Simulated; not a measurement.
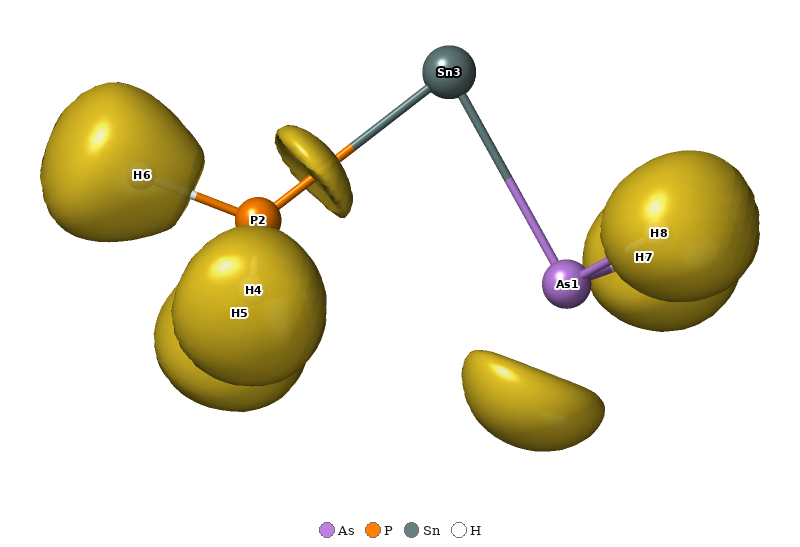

The picture shows: AsH5PSn (doublet). Isosurface of the ELF at 0.9 (yellow), seen across its widest extent. Only the valence region is drawn (cores and ρ < 0.01 e/Å³ removed).

Geometry: B3LYP-D3(BJ)/def2-SVP; core potentials replace the inner electrons of Sn.

All numbers below come from an electronic-structure code, isolated molecule in a Gaussian basis; Kohn-Sham density functional theory, functional PBE0.

Input file:

```
crystal:
  periodic: [false, false, false]
  atoms:
    - {symbol: As, position_ang: [2.077160, -0.908275, 1.447726]}
    - {symbol: P, position_ang: [-1.419358, -1.633759, 1.160325]}
    - {symbol: Sn, position_ang: [0.098998, 0.388623, 0.030208]}
    - {symbol: H, position_ang: [-1.468306, -1.739368, 2.577576]}
    - {symbol: H, position_ang: [-1.068177, -2.984260, 0.886584]}
    - {symbol: H, position_ang: [-2.814367, -1.733001, 0.903314]}
    - {symbol: H, position_ang: [3.040664, -0.885310, 0.257722]}
    - {symbol: H, position_ang: [2.635253, 0.405242, 2.002811]}
basis:
  gaussian: {orbitals: def2-TZVPD}
magnetization: {spin_polarized: true, initial_magnetization: 1}
hamiltonian: {xc: pbe0}
output: {forces: true, orbitals: {seedname: orbitals}}
```

Command:

```sh
dft run input.yaml --threads 2 --pin off --max-ram 4350MiB --events-out events.jsonl --progress --plain --runs-dir runs
```

> Identify the bonds, lone pairs and shells in this picture.

The ELF exceeds this value in five regions around hydrogen nuclei, one lobe of the valence shell of P pointing towards Sn (polar bonds) and one lobe on As, pointing away from the bonds (non-bonding electrons).

Values along some short contacts:
Sn–As (2.76 Å): the ELF peaks at about 0.80 in the valence shell of As, 1.2 Å from its nucleus, and drops to about 0.20 between the two atoms. Sn–P (2.77 Å): the ELF peaks at about 0.95 in the valence shell of P, 1.0 Å from its nucleus, and drops to about 0.15 between the two atoms.

Run time: the run behind this (8 atoms in its input) took 12 s on 2 threads of Arm Neoverse V2. The host was shared, and the program was a development build.
